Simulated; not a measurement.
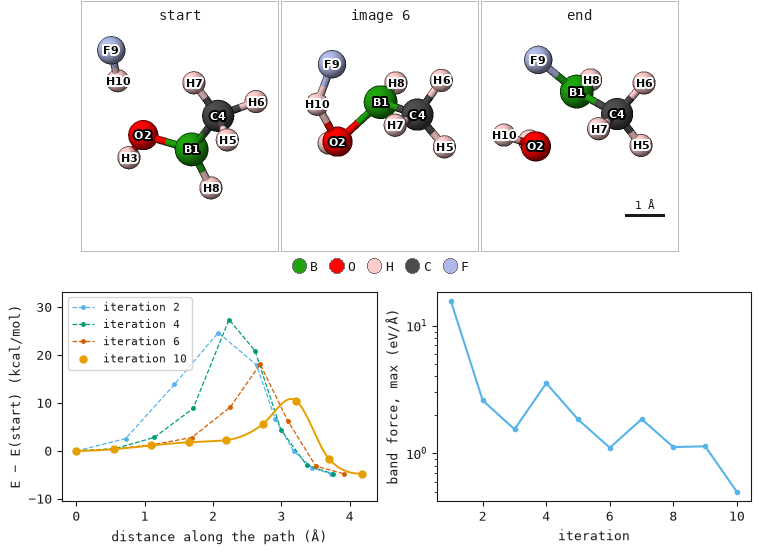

NEB run on CH6BFO. Images are numbered from 0 (start) to 8 (end). The plot follows the band through its iterations. The picture is a ball-and-stick view, seen from a free direction.

Theory: RKS PBE/def2-SVP. Settings: 7 movable images; climbing image; force threshold 0.5 eV/Å; iteration limit 60; starting path through a guess of the saddle point.

Judge this run.

The run met only a loose threshold, so the barrier can't be trusted yet. The band converged in 10 iterations. The largest component of the band force went from 16 to 0.5 eV/Å. The climbing image converged on the top of the path. Its curvatures weren't checked. The force threshold is so loose that the height of the top is at best an upper bound. The first iteration put the highest image at 74.5 kcal/mol. Forward barrier 10.5 kcal/mol, backward barrier 15.2 kcal/mol, with image 6 at the top; the reaction energy is −4.8 kcal/mol.

Timing: the PBE/def2-SVP path search behind this (10 atoms in its input) took 99 s of wall time on 2 threads of Intel Xeon Platinum 8259CL (Skylake/Cascade Lake), with a peak memory of 0.14 GiB. The host was shared, and the program was a development build.
